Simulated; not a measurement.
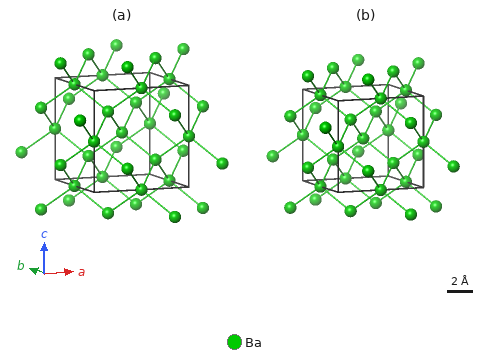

The structure of a crystal of Ba (built on the diamond_227 type) before (left) and after (right) a relaxation, at one scale.

A ball-and-stick model of the conventional cell (4 times the calculation's cell), seen slightly off an axis. Lengths and directions refer to the drawn axes.

Case: diamond type (Fd-3m, No. 227).

Level of theory: DFT r2SCAN, scalar-relativistic, plane waves, PAW.

The input:
```yaml
crystal:
  lattice:
    - [0.0, 4.2032183964, 4.2032183964]
    - [4.2032183964, 0.0, 4.2032183964]
    - [4.2032183964, 4.2032183964, 0.0]
  atoms:
    - { symbol: Ba, position: [0.5, 0.5, 0.5] }
    - { symbol: Ba, position: [0.75, 0.75, 0.75] }
basis:
  ecutwfc: 500
kpoints:
  mp_grid: { grid: [12, 12, 12] }
hamiltonian:
  xc: r2scan
scf:
  occupations: { method: gaussian, width: 0.1 }
output:
  forces: true
  stress: true
  eigenvalues: true
relax:
  adjacent_minimum: "off"
  f_tol: 0.01
  max_steps: 80
  cell: { stress_tol: 0.05 }
```

### Describe what moved and what it gained.

No atom moves by more than 0.005 Å relative to the cell. Cell: a = b = c 8.406 → 7.569 Å (−10.0 %). Volume −27.0 %. Some distances before and after: Ba1–Ba2 3.640 → 3.278 Å. The space group stays Fd-3m (No. 227). Over 5 accepted moves (6 points after the start) the energy falls by 132 meV per atom. All forces vanish by symmetry, so only the cell relaxes. Pressure: −1.28 GPa at the start and −0.02 GPa at the end. The SCF was repeated once at an unchanged geometry on a basis and grid sized afresh for the cell, which shifted the energy by 0.1 meV per atom at most.

Cost: the r2SCAN cell relaxation behind this (2 atoms in its input) took 69 s of wall time on one thread (processor not recorded). The program was a development build.
